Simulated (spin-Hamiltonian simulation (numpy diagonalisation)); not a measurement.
# Two EPR spectra of Ti³⁺

Both are simulated powder spectra of Ti³⁺ at 9.8 GHz, from spin Hamiltonians that differ in one respect. Spectrum 1 has spin S = 1/2; g = 1.8703, 1.8836 and 1.9102 along x, y and z; A⊥(⁴⁷Ti) = 31.7 MHz and A∥(⁴⁷Ti) = 85.2 MHz (enriched in ⁴⁷Ti); four neighbouring Si atoms with an isotropic coupling of 26.4 MHz and a dipolar one of 1.80 MHz to ²⁹Si.

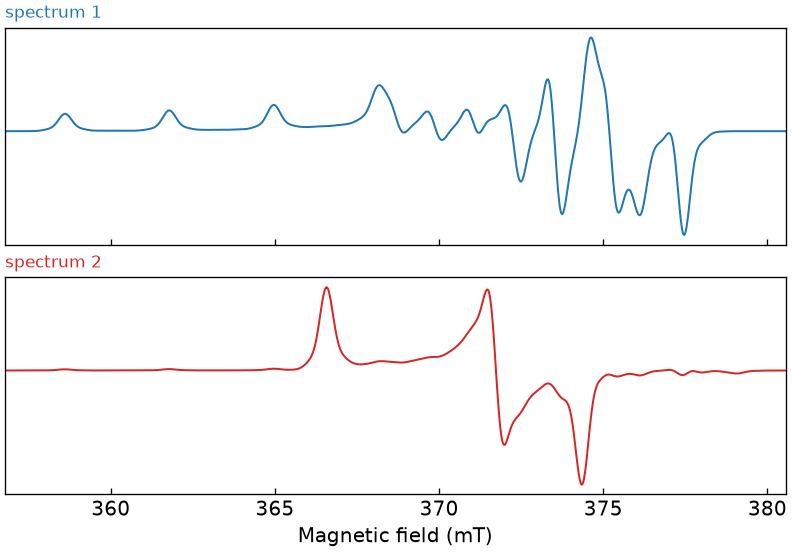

**Which parameter differs in spectrum 2?**

One sample has natural isotopes, the other (first curve) is enriched in ⁴⁷Ti, whose nuclear spin is 5/2. In the enriched sample the intensity moves into the six hyperfine components.
